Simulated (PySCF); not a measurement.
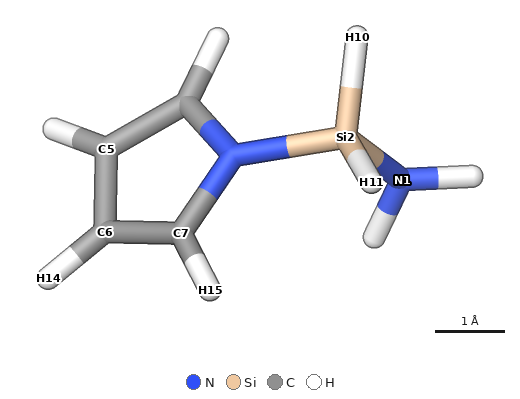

Fig. 1: The input geometry (stick view, seen at a tilt; atoms are numbered from 1 in the order of the input).

## C4H8N2Si: NMR shielding calculation

- system: C4H8N2Si, SMILES N[SiH2]n1cccc1
- method: GIAO PBE0/pcSseg-1 NMR shielding, non-relativistic, gas phase (PySCF 2.14.0)

The geometry comes from this level: GFN2-xTB, MD frame at 800 fs, 300 K. It belongs to a series of runs on one base structure; here: MD frame at 800 fs, 300 K. Figures and captions count atoms from 1; the log counts them from 0 in places.

Input file:
```
{"job": {"kind": "nmr", "xc": "PBE0", "basis": "pcSseg-1", "pop": false}, "charge": 0, "multiplicity": 1}
N      1.614200     1.252900     0.792800
Si     1.334700    -0.401700     0.492000
N     -0.326300    -0.420700     0.149900
C     -1.323800    -0.257800     1.137700
C     -2.489600    -0.058900     0.470400
C     -2.255000     0.021600    -0.895500
C     -0.919700    -0.310300    -1.115100
H      1.079100     1.946200     0.238000
H      2.511900     1.649200     1.104600
H      1.509000    -1.185600     1.722000
H      2.133600    -0.922200    -0.593400
H     -1.031100    -0.336900     2.190400
H     -3.459500     0.130400     0.913300
H     -3.002500     0.096200    -1.653600
H     -0.286000    -0.267700    -2.049500
```

The first line tells a small driver script what to run in PySCF; the rest is the geometry in Å.

Run on 1 CPU thread, shared host.

Run as:
```bash
OMP_NUM_THREADS=1 python <driver script> task.json out
```

Output:
```
coarse grid: 13056 points
cycle   1  E = -555.6730690846  dE =  1.091e+00  |g| = 5.324e-01  |ddm| = 3.600e+00
cycle   2  E = -555.6211196828  dE =  5.195e-02  |g| = 7.132e-01  |ddm| = 1.261e+00
cycle   3  E = -555.7396277862  dE = -1.185e-01  |g| = 8.618e-02  |ddm| = 8.012e-01
cycle   4  E = -555.7409183608  dE = -1.291e-03  |g| = 4.985e-02  |ddm| = 1.177e-01
cycle   5  E = -555.7414803092  dE = -5.619e-04  |g| = 1.040e-02  |ddm| = 4.770e-02
cycle   6  E = -555.7415018272  dE = -2.152e-05  |g| = 3.645e-03  |ddm| = 1.181e-02
cycle   7  E = -555.7415047472  dE = -2.920e-06  |g| = 4.477e-04  |ddm| = 3.414e-03
final grid: 121720 points
cycle   8  E = -555.7771864921  dE = -2.601e-05  |g| = 7.640e-03  |ddm| = 2.794e-02
cycle   9  E = -555.7771794008  dE =  7.091e-06  |g| = 9.671e-03  |ddm| = 1.706e-02
cycle  10  E = -555.7772006758  dE = -2.128e-05  |g| = 6.898e-04  |ddm| = 9.303e-03
cycle  11  E = -555.7772007714  dE = -9.565e-08  |g| = 2.620e-04  |ddm| = 8.321e-04
cycle  12  E = -555.7772007855  dE = -1.403e-08  |g| = 7.279e-05  |ddm| = 2.503e-04
cycle  13  E = -555.7772007864  dE = -9.318e-10  |g| = 3.990e-05  |ddm| = 9.805e-05
cycle  14  E = -555.7772007868  dE = -3.890e-10  |g| = 4.000e-06  |ddm| = 3.963e-05
```

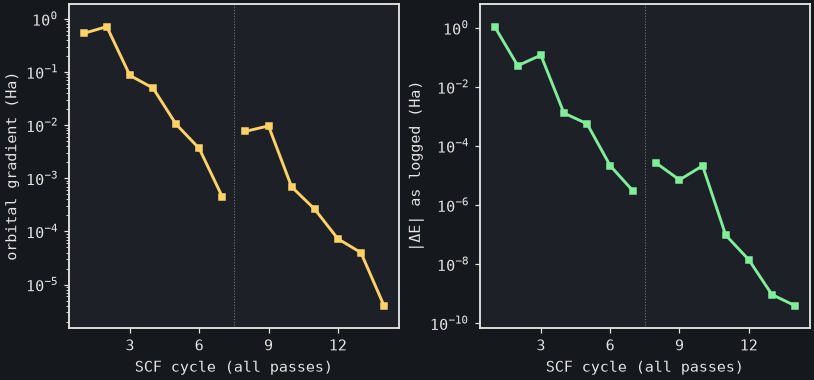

Fig. 2: Convergence of the self-consistent field: orbital gradient and size of the energy change against the SCF cycle. The dotted line marks the change from a coarse to the final integration grid. The first 7 cycles use a coarse grid, the final grid takes over at cycle 8, and the field converges after 14 cycles in all.

```
converged SCF energy = -555.7772007868

GIAO shielding tensors (ppm)
atom      isotropic    diamagn.    paramagn.     s11        s22        s33       span
  0 N      243.945     319.211     -75.266    199.659    238.172    294.003     94.344
  1 Si     384.416     881.817    -497.402    365.825    387.485    399.937     34.112
  2 N       70.148     330.489    -260.341     -7.461     16.296    201.608    209.069
  3 C       52.702     251.443    -198.741    -22.521     53.021    127.606    150.127
  4 C       69.887     256.713    -186.826     -9.348     56.035    162.974    172.322
  5 C       66.100     256.772    -190.672    -18.401     59.709    156.993    175.394
  6 C       50.012     252.984    -202.973    -34.463     57.301    127.197    161.659
  7 H       30.918      31.925      -1.007     23.136     30.733     38.885     15.749
  8 H       30.950      28.984       1.966     23.882     25.463     43.505     19.623
  9 H       26.194      29.970      -3.776     22.907     24.328     31.347      8.440
 10 H       26.214      30.571      -4.357     22.960     23.953     31.730      8.770
 11 H       23.911      30.310      -6.398     20.501     23.987     27.246      6.745
 12 H       25.044      30.340      -5.296     22.269     25.504     27.358      5.089
 13 H       25.229      31.435      -6.205     22.747     25.363     27.577      4.830
 14 H       23.586      30.322      -6.736     20.457     24.322     25.978      5.520
```

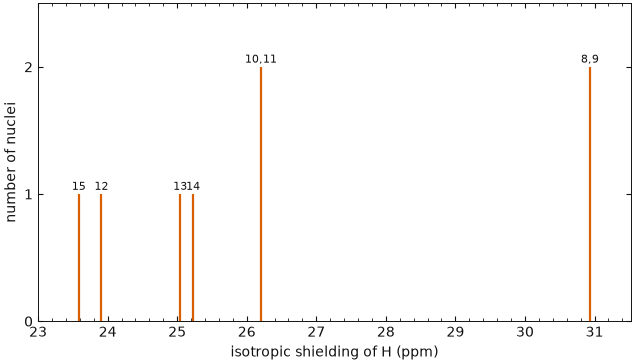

Fig. 3: Isotropic shieldings of the hydrogen nuclei in this fixed geometry, labelled by atom number; shielding grows to the right, so chemical shift grows to the left. The least shielded is H15 (23.6 ppm), the most shielded H9 (30.9 ppm).

Summary:

- outcome: converged
- total energy: −555.777201 hartree
- HOMO: −6.17 eV
- LUMO: 0.42 eV
- dipole moment: 1.98 D
- isotropic shielding, N: 70.1 to 243.9 ppm
- isotropic shielding, Si: 384.4 ppm
- isotropic shielding, C: 50.0 to 69.9 ppm
- isotropic shielding, H: 23.6 to 30.9 ppm
- wall time: 30 s
- peak memory: 0.77 GiB

Hardware used: one thread of AMD EPYC. The machine was shared with other jobs.
